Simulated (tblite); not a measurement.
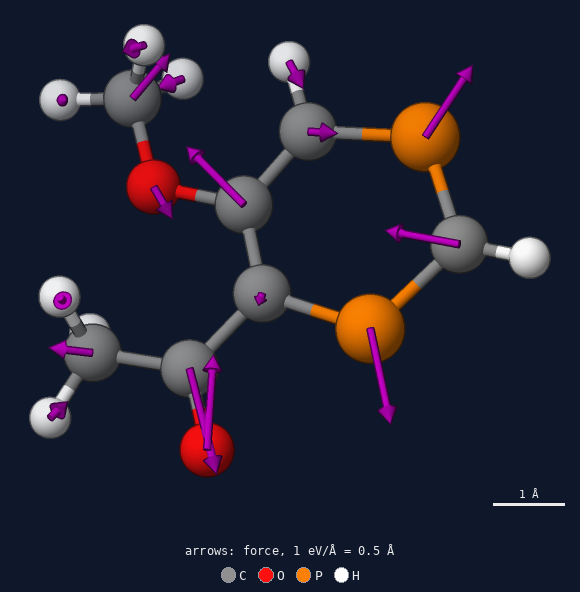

Starting geometry of C7H8O2P2 with the computed forces as purple arrows. The picture is a ball-and-stick view, seen from a free direction.

All numbers below come from tblite 0.8.0, GFN2-xTB geometry optimisation, gas phase. 

### Is this structure relaxed? If not, where do the atoms go?

It isn't relaxed: the largest force vector, on a C atom, is 3.22 eV/Å. The final displacements follow the starting forces only in part (cosine between the two patterns 0.52). After 34 geometry steps the energy has fallen by 0.991 eV. The largest move after the best rigid fit is that of an H atom, 0.22 Å. By element the largest moves are H 0.22 Å, C 0.21 Å, P 0.16 Å, O 0.15 Å. Near-neighbour distances that change, for instance: O–P 2.876 → 2.594 Å, C–O 1.261 → 1.219 Å, C–C 1.377 → 1.408 Å, C–H 1.125 → 1.095 Å. Among the angles between lasting bonds that change: P–C–P 113.5° → 131.5°, C–P–C 116.3° → 103.4°, C–P–C 115.3° → 102.9°.

The GFN2-xTB geometry optimisation behind this (19 atoms in its input) took 0.34 s of wall time on one thread of Arm Neoverse V1, with a peak memory of 0.24 GiB. The host was shared with other jobs.
